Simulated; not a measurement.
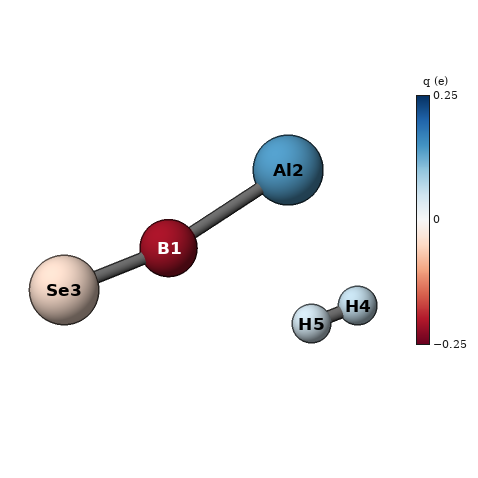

Atoms are coloured by their Mulliken charges. The geometry was computed by an optimisation with PBE0-D4/def2-TZVP. No frequency run is at hand to confirm it as a minimum. Method: RKS PBE0-D4/def2-TZVP.

### Which atom carries the highest charge (most positive or least negative)?

Al2 (0.14 e).

### And the lowest?

B1 (−0.21 e).

Give the Mulliken charges atom by atom.

```
atom  value (e)
  B1      −0.21
 Al2       0.14
 Se3      −0.04
  H4       0.06
  H5       0.05
```

Mulliken values depend strongly on the basis set and can even reverse the polarity of a bond.

Time and hardware: the PBE0-D4/def2-TZVP run behind this (5 atoms in its input) took 20 s of wall time on 2 threads of Intel Xeon Platinum 8259CL. The host was shared, so the time is rough. The program was a development build.
